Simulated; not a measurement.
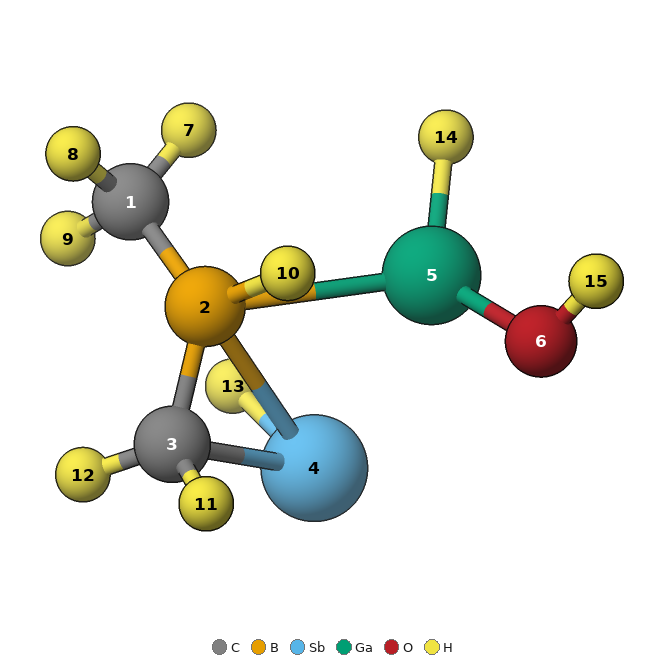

Numbered structure. The computed structure is the end point of a PBE0-D4/def2-TZVP optimisation. No frequency run is at hand to confirm it as a minimum.

Estimate the angles C1–B2–C3, C1–B2–H10, B2–C1–H8, B2–C1–H9, B2–C3–Sb4, B2–Ga5–H14, C3–B2–Sb4, C3–Sb4–H13, Sb4–C3–H11, Sb4–C3–H12, Ga5–B2–H10, O6–Ga5–H14.

| angle | degrees |
| --- | --- |
| C1–B2–C3 | 125.9 |
| C1–B2–H10 | 117.5 |
| B2–C1–H8 | 107.5 |
| B2–C1–H9 | 112.8 |
| B2–C3–Sb4 | 86.6 |
| B2–Ga5–H14 | 106.4 |
| C3–B2–Sb4 | 58.0 |
| C3–Sb4–H13 | 94.7 |
| Sb4–C3–H11 | 103.5 |
| Sb4–C3–H12 | 108.3 |
| Ga5–B2–H10 | 52.8 |
| O6–Ga5–H14 | 120.3 |

Cost: the PBE0-D4/def2-TZVP relaxation behind this needed 63 s of wall time on one NVIDIA H100 GPU, with 2 threads of AMD EPYC 7R13. Shared host and GPU; development build.
